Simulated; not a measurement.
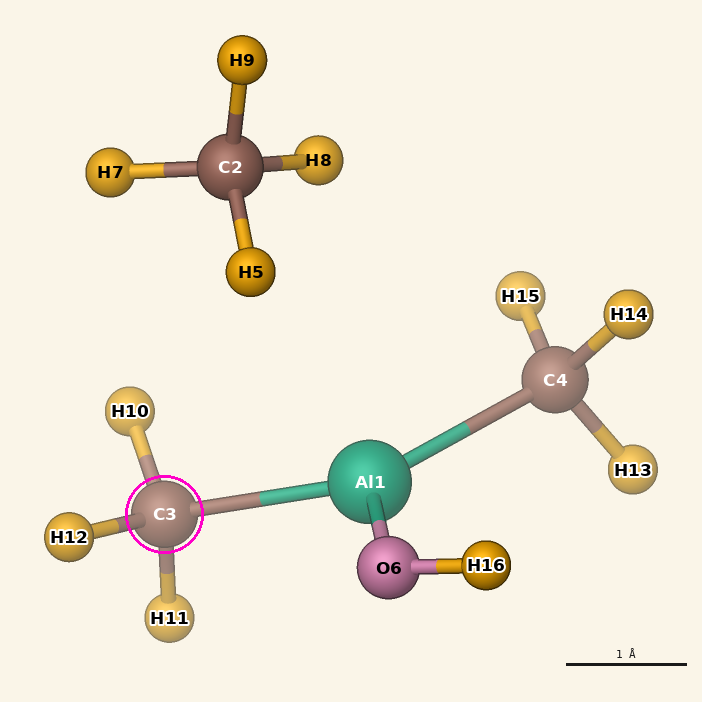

Orthographic view. Depth is shown by fading: the farther an atom, the more it takes the colour of the background. Computed geometry: PBE0-D4/def2-TZVP optimisation.

**Which atoms are bonded to the circled atom?**

The circled atom is C3; it is bonded to Al1, H10, H11, H12.

**Of C2 and H8, which is nearer the viewer?**

C2; the bond to H8 points away from the viewer, so it looks shorter than its 1.09 Å.

**What is the shortest path along bonds from the circled atom to H15?**

C3–Al1–C4–H15, 3 bonds; through space the two are 3.57 Å apart.

Cost: the PBE0-D4/def2-TZVP run behind this (16 atoms in its input) took 74 s (wall time) on 8 threads of Arm Neoverse V1. The host was shared, and the program was a development build.
